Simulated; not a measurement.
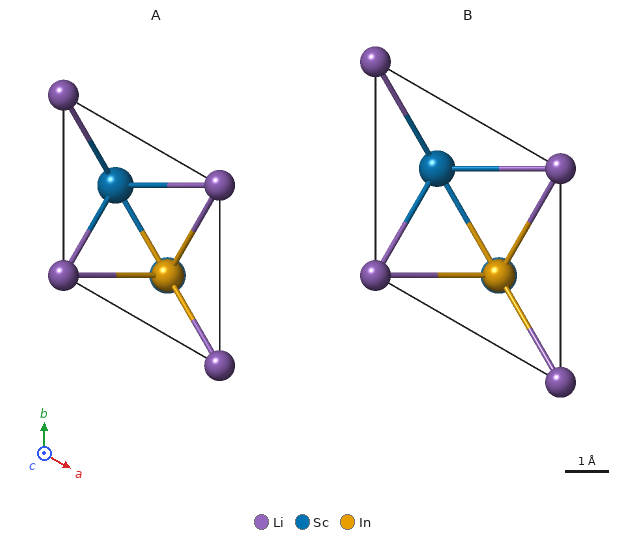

Two geometries of crystalline LiScIn (built on the EuAgBi type) (coarse preliminary run), drawn at one scale. One is the start of a relaxation, the other its converged end. The picture is a ball-and-stick view of the cell of the calculation, seen along the c axis.

These are results of DFT PBE, scalar-relativistic, plane waves, PAW, not measurements. Set-up: plane-wave cutoff 420 eV; k-point mesh 6 × 6 × 4; occupations gaussian; smearing width 0.1 eV; no spin polarisation; cell and atoms relaxed; force threshold 0.04 eV/Å; at most 70 steps.

Question: Which of the two is the end point?

Answer: Structure B is the relaxed one. Case: EuAgBi type (P6_3/mmc, No. 194). The atoms keep their places relative to the cell (all moves are under 0.005 Å). The drawn cell changes as follows: a = b 4.269 → 5.059 Å (+18.5 %), c 7.124 → 5.936 Å (−16.7 %); the volume changes by +17.0 %. Some distances before and after: In–Sc 3.562 → 2.968 Å, Li–Li 3.562 → 2.968 Å, In–Sc 2.465 → 2.921 Å, In–Li 3.041 → 3.276 Å. New bonds form, among them: In–Sc (3.56 → 2.97 Å). The space group stays P6_3/mmc (No. 194). After 7 accepted moves (9 points after the start) the energy has fallen by 764 meV per atom. All forces vanish by symmetry, so only the cell relaxes. Pressure: 20.77 GPa at the start and 0.02 GPa at the end. The SCF was repeated twice at an unchanged geometry on a basis and grid sized afresh for the cell, which shifted the energy by 7.1 meV per atom at most. Cost: 61 s on 1 thread of Arm Neoverse V1, with other jobs on the host, peak memory 0.39 GiB.
